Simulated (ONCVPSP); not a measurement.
# Erbium: generating and testing an ONCV potential

Aim: build the potential from the settings below, then test how well it stands in for the atom: other configurations, scattering, ghost states and the plane-wave cutoff that it needs.

The numbers are computed with ONCVPSP 4.0.1 (PBEsol, scalar-relativistic, spin-unpolarised reference atom).

## Step 1: Starting point

The settings as typed:

* element: erbium (Er, Z = 68)
* type: optimised norm-conserving Vanderbilt (ONCV)
* frozen core: [Kr] 4d10
* valence charge: 22
* reference configuration: 4f12 5s2 5p6 6s1.5 (charge +0.5)
* partial waves: 5s+6s: rc 2.30 bohr, ncon 4, nbas 8, qcut 5.1 1/bohr, 2 projectors; 5p: rc 1.85 bohr, ncon 4, nbas 8, qcut 7.3 1/bohr, 2 projectors, debl 0.9 Ha; d scattering state at 0.44 Ha: rc 1.85 bohr, ncon 3, nbas 7, qcut 4.9 1/bohr, 2 projectors, debl 3.6 Ha; 4f: rc 1.00 bohr, ncon 3, nbas 8, qcut 20.1 1/bohr, 1 projector
* local potential: polynomial inside 0.75 bohr (lpopt 5, dvloc0 2 Ha)
* core correction: Teter function, fcfact 2.25, rcfact 1.55

## Step 2: Generation

The input, Er.dat:

```
# ATOM AND REFERENCE CONFIGURATION
# atsym  z   nc   nv     iexc    psfile
  Er 68.00    9    4  -116133      upf
#
#   n    l    f
    1    0    2.00
    2    0    2.00
    2    1    6.00
    3    0    2.00
    3    1    6.00
    3    2   10.00
    4    0    2.00
    4    1    6.00
    4    2   10.00
    4    3   12.00
    5    0    2.00
    5    1    6.00
    6    0    1.50
#
# PSEUDOPOTENTIAL AND OPTIMIZATION
# lmax
    3
#
#   l,   rc,      ep,       ncon, nbas, qcut
    0    2.30    0.00    4    8    5.10
    1    1.85    0.00    4    8    7.30
    2    1.85    0.44    3    7    4.90
    3    1.00    0.00    3    8   20.10
#
# LOCAL POTENTIAL
# lloc, lpopt,  rc(5),   dvloc0
    4    5    0.75    2.00
#
# VANDERBILT-KLEINMAN-BYLANDER PROJECTORs
# l, nproj, debl
    0    2    4.00
    1    2    0.90
    2    2    3.60
    3    1    0.60
#
# MODEL CORE CHARGE
# icmod, fcfact, rcfact
    3    2.25    1.55
#
# LOG DERIVATIVE ANALYSIS
# epsh1, epsh2, depsh
   -4.00    5.00    0.02
#
# OUTPUT GRID
# rlmax, drl
    6.00    0.01
#
# TEST CONFIGURATIONS
# ncnf
    4
# nvcnf
#   n    l    f
    4
    4    3   12.00
    5    0    2.00
    5    1    6.00
    6    0    2.00
#
    4
    4    3   12.00
    5    0    2.00
    5    1    6.00
    6    0    1.00
#
    4
    4    3   12.00
    5    0    2.00
    5    1    6.00
    6    0    0.00
#
    5
    4    3   12.00
    5    0    2.00
    5    1    6.00
    6    0    1.00
    5    2    1.00
#
```

The run is started by

```console
oncvpsp.x < Er.dat > Er.out
```

Output in Er.out (without the consistency checks and plot data):

```text
ONCVPSP  (Optimized Norm-Conservinng Vanderbilt PSeudopotential)
scalar-relativistic version 4.0.1

#   n    l    f        energy (Ha)
    1    0    2.00    -2.1078496E+03
    2    0    2.00    -3.5421616E+02
    2    1    6.00    -3.1332199E+02
    3    0    2.00    -7.9446494E+01
    3    1    6.00    -6.7009491E+01
    3    2   10.00    -5.1442016E+01
    4    0    2.00    -1.5752986E+01
    4    1    6.00    -1.1662856E+01
    4    2   10.00    -6.1871126E+00
    4    3   12.00    -2.3243263E-01
    5    0    2.00    -2.0242545E+00
    5    1    6.00    -1.0874106E+00
    6    0    1.50    -2.3427621E-01

Reference configufation results
  iterations    39
  all-electron total energy (Ha)   -1.30820869D+04

Begin loop to  construct optimized pseudo wave functions
and semi-local pseudopoentials for all angular momenta

Calculating optimized projector #   1

 for l=   0

    Fraction of norm inside rc  0.980492
    Optimizing pswf for qcut=   5.09 a_B^-1,  ecut=  12.97 Ha
    Residual kinetic energy error=  2.95D-06 Ha

    Energy error per electron        Cutoff
         Ha          eV             Ha
         0.01000     0.27211        3.38
         0.00100     0.02721        7.05
         0.00010     0.00272       10.16
         0.00001     0.00027       11.88

Calculating optimized projector #   2

 for l=   0

    Fraction of norm inside rc  0.099540
    Optimizing pswf for qcut=   5.09 a_B^-1,  ecut=  12.97 Ha
    Residual kinetic energy error=  9.18D-06 Ha

    Energy error per electron        Cutoff
         Ha          eV             Ha
         0.01000     0.27211        2.72
         0.00100     0.02721        7.32
         0.00010     0.00272       10.59
         0.00001     0.00027       13.38

WARNING wellstate: negative energy specified for n= 6 l=  1
WARNING scattering state with energy  0.25000000
WARNING will be used for the first projector

   Wellstate for l =  1  n =  6
     eigenvalue =   0.2500
     asymptotic potential =   0.7500
     half-point radius =  3.6374

Calculating optimized projector #   1

 for l=   1

    Fraction of norm inside rc  0.777017
    Optimizing pswf for qcut=   7.31 a_B^-1,  ecut=  26.68 Ha
    Residual kinetic energy error=  1.36D-06 Ha

    Energy error per electron        Cutoff
         Ha          eV             Ha
         0.01000     0.27211       10.29
         0.00100     0.02721       17.26
         0.00010     0.00272       21.41
         0.00001     0.00027       24.17

Calculating optimized projector #   2

 for l=   1

    Fraction of norm inside rc  0.104017
    Optimizing pswf for qcut=   7.31 a_B^-1,  ecut=  26.68 Ha
    Residual kinetic energy error=  1.67D-06 Ha

    Energy error per electron        Cutoff
         Ha          eV             Ha
         0.01000     0.27211        5.85
         0.00100     0.02721       16.31
         0.00010     0.00272       21.26
         0.00001     0.00027       24.42

WARNING wellstate: moderately localized bound state found for n= 5 l=  2
WARNING scattering state with energy  0.05000000
WARNING will be used for the first projector

   Wellstate for l =  2  n =  6
     eigenvalue =   0.0500
     asymptotic potential =   0.5500
     half-point radius = 14.4398

   Wellstate for l =  2  n =  7
     eigenvalue =   3.6500
     asymptotic potential =   4.1500
     half-point radius =  3.0852

Calculating optimized projector #   1

 for l=   2

    Fraction of norm inside rc  0.074192
    Optimizing pswf for qcut=   4.91 a_B^-1,  ecut=  12.04 Ha
    Residual kinetic energy error=  1.97D-05 Ha

    Energy error per electron        Cutoff
         Ha          eV             Ha
         0.01000     0.27211        5.20
         0.00100     0.02721        8.11
         0.00010     0.00272       10.51
         0.00001     0.00027       13.48

Calculating optimized projector #   2

 for l=   2

    Fraction of norm inside rc  0.122921
    Optimizing pswf for qcut=   4.91 a_B^-1,  ecut=  12.04 Ha
    Residual kinetic energy error=  4.11D-04 Ha

    Energy error per electron        Cutoff
         Ha          eV             Ha
         0.01000     0.27211        9.80
         0.00100     0.02721       11.43
         0.00010     0.00272       14.30
         0.00001     0.00027       35.86

Calculating optimized projector #   1

 for l=   3

    Fraction of norm inside rc  0.739612
    Optimizing pswf for qcut=  20.10 a_B^-1,  ecut= 202.06 Ha
    Residual kinetic energy error=  2.98D-05 Ha

    Energy error per electron        Cutoff
         Ha          eV             Ha
         0.01000     0.27211      125.75
         0.00100     0.02721      144.89
         0.00010     0.00272      161.43

Construct Vanderbilt / Kleinmman-Bylander projectors

B matrix Hermiticity error, ll=   0
   1   2    1.6201E-04

  Orthonormal projector coefficients  2.2264E+01  1.1170E+00

B matrix Hermiticity error, ll=   1
   1   2    1.5355E-04

  Orthonormal projector coefficients  1.6165E+01  1.1020E+00

B matrix Hermiticity error, ll=   2
   1   2    1.3508E-04

  Orthonormal projector coefficients  1.0764E+01  8.1453E-01

Model core correction analysis
  based on d2Exc/dn_idn_j

d2excae - all-electron derivatives

   -1.934376D-02   -1.203076D-02   -9.087649D-03   -1.434683D-03
   -1.203055D-02   -2.526562D-02   -2.202540D-02   -1.584681D-03
   -9.087474D-03   -2.202537D-02   -2.270108D-02   -3.315786D-03
   -1.434176D-03   -1.584133D-03   -3.314181D-03   -3.505677D-02

d2excps - pseudofunction derivatives with no core correction

   -3.886105D-02   -2.140944D-02   -1.167350D-02   -2.120172D-03
   -2.140959D-02   -2.350489D-02   -2.053402D-02   -1.612846D-03
   -1.167337D-02   -2.053381D-02   -2.351551D-02   -3.235644D-03
   -2.119688D-03   -1.612186D-03   -3.234036D-03   -3.505885D-02

rms 2nd derivative error    6.017635E-03

rmatch, rhocmatch    0.7873   23.7978

Teter function model core charge with specified parameters

d2excps - pseudofunction derivatives with core correction

   -3.028307D-02   -1.681798D-02   -9.879587D-03   -1.780241D-03
   -1.681798D-02   -1.974424D-02   -1.840291D-02   -1.375002D-03
   -9.879437D-03   -1.840267D-02   -2.200797D-02   -3.120993D-03
   -1.779740D-03   -1.374439D-03   -3.119384D-03   -3.504062D-02

rms 2nd derivative error    3.744790E-03

Pseudoatom total energy -192.320833

Diagnostic tests using Vanderbilt-Kleinman-Bylander pseudopotentials
  1 or more projectors used as specified by nproj input data

   l    rcore       rmatch      e in        delta e   norm test  slope test

   0   2.3109380   2.3811031  -2.0242545   0.0000011   1.0001619   1.0001490
   0   2.3109380   2.3811031  -0.2342762   0.0000008   1.0000188   1.0000150

   1   1.8520939   1.9083275  -1.0874106   0.0000005   1.0001322   1.0001477
   1   1.8520939   1.9083275   0.2500000   0.0000093   1.0002481   1.0002481

   2   1.8520939   1.9083275   0.0500000  -0.0000081   1.0000864   1.0000864
   2   1.8520939   1.9083275   3.6500000   0.0000999   1.0003894   1.0003894

   3   1.0001635   1.0305306  -0.2324326   0.0000285   1.0000189   0.9999646

 Testing for bound ghosts
   n   l    E NL Schr. Eq   E Basis Diag.   E Cutoff

       0                      -12.905009     49.68  WARNING - GHOST(-)
   1   0       -2.024253       -2.024224     49.68
   2   0       -0.234275       -0.219278     49.68

       1                       -2.330436     88.34  WARNING - GHOST(-)
   2   1       -1.087410       -1.087346     88.34

   3   2       -0.134469       -0.106265     74.98

   4   3       -0.232404       -0.222221    296.02

 Testing for highly-localized positive-energy ghosts
       l    <radius>/rc     E Basis Diag.   E Cutoff

       2        0.693013        7.632308     74.98  WARNING - GHOST(+)

Test configuration 0

   n   l     f        eae           eps        diff
   1   0  2.0000-2107.84962977
   2   0  2.0000 -354.21615899
   2   1  6.0000 -313.32199097
   3   0  2.0000  -79.44649434
   3   1  6.0000  -67.00949095
   3   2 10.0000  -51.44201627
   4   0  2.0000  -15.75298555
   4   1  6.0000  -11.66285630
   4   2 10.0000   -6.18711265
   4   3 12.0000   -0.23243263   -0.23240416    2.85D-05
   5   0  2.0000   -2.02425452   -2.02425339    1.14D-06
   5   1  6.0000   -1.08741057   -1.08741010    4.67D-07
   6   0  1.5000   -0.23427621   -0.23427540    8.12D-07

    Total energies and differences
      AE_ref= -1.30820869D+04  AE_tst= -1.30820869D+04  dif=  0.00D+00
      PS_ref= -1.92320833D+02  PS_tst= -1.92320833D+02  dif=  4.41D-12
      PSP excitation error= -4.41D-12

Test configuration 1

   n   l     f        eae           eps        diff
   1   0  2.0000-2107.73394696
   2   0  2.0000 -354.10084946
   2   1  6.0000 -313.20662020
   3   0  2.0000  -79.33174978
   3   1  6.0000  -66.89473429
   3   2 10.0000  -51.32720546
   4   0  2.0000  -15.63800335
   4   1  6.0000  -11.54778216
   4   2 10.0000   -6.07190825
   4   3 12.0000   -0.11695033   -0.11680956    1.41D-04
   5   0  2.0000   -1.90750342   -1.90779635   -2.93D-04
   5   1  6.0000   -0.97080333   -0.97088582   -8.25D-05
   6   0  2.0000   -0.14145379   -0.14147631   -2.25D-05

    Total energies and differences
      AE_ref= -1.30820869D+04  AE_tst= -1.30821811D+04  dif= -9.42D-02
      PS_ref= -1.92320833D+02  PS_tst= -1.92414504D+02  dif= -9.37D-02
      PSP excitation error= -5.50D-04

Test configuration 2

   n   l     f        eae           eps        diff
   1   0  2.0000-2107.97699561
   2   0  2.0000 -354.34289354
   2   1  6.0000 -313.44880230
   3   0  2.0000  -79.57244906
   3   1  6.0000  -67.13546048
   3   2 10.0000  -51.56805738
   4   0  2.0000  -15.87924325
   4   1  6.0000  -11.78923179
   4   2 10.0000   -6.31365178
   4   3 12.0000   -0.35925249   -0.35945341   -2.01D-04
   5   0  2.0000   -2.15261059   -2.15227518    3.35D-04
   5   1  6.0000   -1.21536704   -1.21526531    1.02D-04
   6   0  1.0000   -0.33244698   -0.33241512    3.19D-05

    Total energies and differences
      AE_ref= -1.30820869D+04  AE_tst= -1.30819452D+04  dif=  1.42D-01
      PS_ref= -1.92320833D+02  PS_tst= -1.92179331D+02  dif=  1.42D-01
      PSP excitation error=  2.41D-04

Test configuration 3

   n   l     f        eae           eps        diff
   1   0  2.0000-2108.26160634
   2   0  2.0000 -354.62558528
   2   1  6.0000 -313.73169591
   3   0  2.0000  -79.85295412
   3   1  6.0000  -67.41600435
   3   2 10.0000  -51.84879887
   4   0  2.0000  -16.16059110
   4   1  6.0000  -12.07089670
   4   2 10.0000   -6.59574895
   4   3 12.0000   -0.64183323   -0.64288060   -1.05D-03
   5   0  2.0000   -2.43894590   -2.43777136    1.17D-03
   5   1  6.0000   -1.49958754   -1.49917222    4.15D-04

    Total energies and differences
      AE_ref= -1.30820869D+04  AE_tst= -1.30815099D+04  dif=  5.77D-01
      PS_ref= -1.92320833D+02  PS_tst= -1.91744176D+02  dif=  5.77D-01
      PSP excitation error=  3.38D-04

Test configuration 4

   n   l     f        eae           eps        diff
   1   0  2.0000-2107.71869996
   2   0  2.0000 -354.08370942
   2   1  6.0000 -313.18951960
   3   0  2.0000  -79.31533237
   3   1  6.0000  -66.87830787
   3   2 10.0000  -51.31058438
   4   0  2.0000  -15.62102302
   4   1  6.0000  -11.53058412
   4   2 10.0000   -6.05427057
   4   3 12.0000   -0.09857404   -0.09999296   -1.42D-03
   5   0  2.0000   -1.88637299   -1.88772440   -1.35D-03
   5   1  6.0000   -0.95178974   -0.95139781    3.92D-04
   6   0  1.0000   -0.13818913   -0.13835962   -1.70D-04
   5   2  1.0000   -0.02889576   -0.02881889    7.69D-05

    Total energies and differences
      AE_ref= -1.30820869D+04  AE_tst= -1.30820733D+04  dif=  1.36D-02
      PS_ref= -1.92320833D+02  PS_tst= -1.92305822D+02  dif=  1.50D-02
      PSP excitation error= -1.36D-03
```

Wall time 7.9 s (1 thread of Intel Xeon Platinum 8375C at 2.90GHz, shared host).

The projector energies used in the p channel were -1.087, 0.250 Ha; the program set a typed value aside. The projector energies used in the d channel were 0.050, 3.650 Ha; the program set a typed value aside.

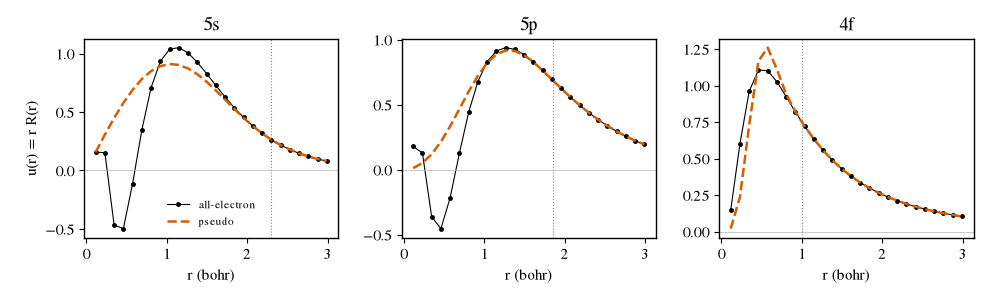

All-electron and pseudo partial waves (5s, 5p, 4f), with the matching radii dotted. The curves join 26 sampled radii, too few to resolve the innermost nodes.

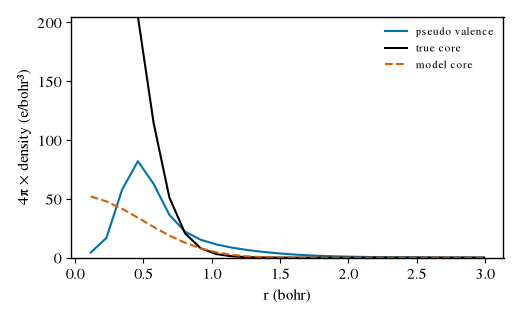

Valence density, true core and model core. The true core is left out near the nucleus, where the program caps it.

## Step 3: Transferability, from the output's test configurations

4 tests are set aside: for configurations with 4f electrons this program's all-electron energy can differ from that of ld1.x by tens of meV, so the printed difference can't be read as the potential's error alone.

## Step 4: Logarithmic derivatives

Taken from the files of the generation run. The phase is arctan(r·R′/R) of the radial function R, unwrapped, with energies in Ha. A pole is an energy at which the radial function vanishes at the test radius. The pseudo phase is shifted by a multiple of π to meet the all-electron one at the reference energy. Levels narrower than the energy grid can be missing from the poles. The last column is the largest difference on the grid between −0.5 and +0.5 Ha.

```tsv
channel	radius (bohr)	reference (Ha)	poles AE	poles PS	window around the reference with phases within 0.05 rad (Ha)	largest difference near zero (rad)
s	2.34	-0.23	-1.92, 2.65	-1.92, 2.51	below 3.3	0.002
p	1.87	-1.09	-0.17	-2.32, -0.17	above -2.3	0.000
d	1.87	0.05	1.85	1.84	the whole range	0.001
f	1.01	-0.23	1.36	1.42	below 3.9	0.002
```

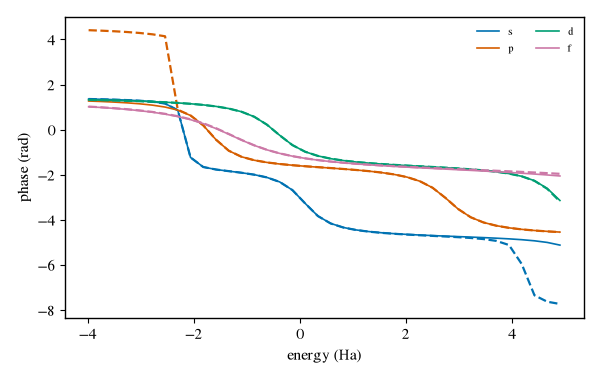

Phases by channel: all-electron solid, pseudo dashed.

## Step 5: Convergence and ghost test

Read off the output, the cutoffs (Ha) at which the residual kinetic energy of the hardest occupied pseudo-wave falls to 1 and 0.1 mHa per electron: 145 Ha and 161 Ha.

The program's own ghost test: GHOST(-) flagged for s at -351.2 eV, p at -63.4 eV; GHOST(+) flagged for d at 207.7 eV.

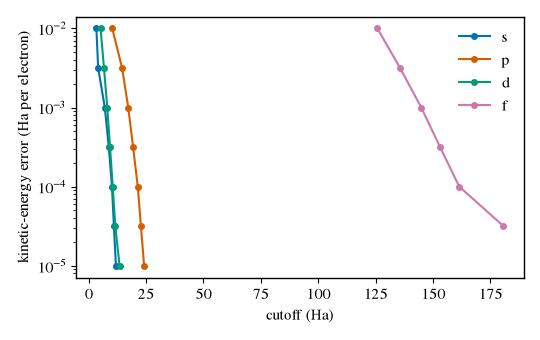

Convergence profile of the first projector's wave in each channel.

## Step 6: Outcome

| quantity | value |
| --- | --- |
| cutoffs for 1 and 0.1 mHa per electron, occupied waves | 145 Ha and 161 Ha |
| bound ghosts | s at -351.16 eV, p at -63.41 eV |
| GHOST(+) flags | d at 208 eV |
| largest phase difference near zero energy, channels read | 0.002 rad |
| rms error of d²Exc/dn², without and with the model core | 6.02 and 3.74 mHa |
| projector energies reset by the program | p: -1.087, 0.250 Ha; d: 0.050, 3.650 Ha |

It has a bound ghost (s, p), a state that the atom doesn't have, and that rules the file out. By its cutoff, 145 Ha for the looser tolerance, it is very hard. At the looser tolerance the 4f wave is the slowest; 5p needs 17 Ha. Near zero energy the phases of the channels with partial waves agree within 0.002 rad. The pseudo curves have a pole with no partner nearby in the atom's: p at -2.32 Ha. The program also flags highly localised states, GHOST(+) (d).
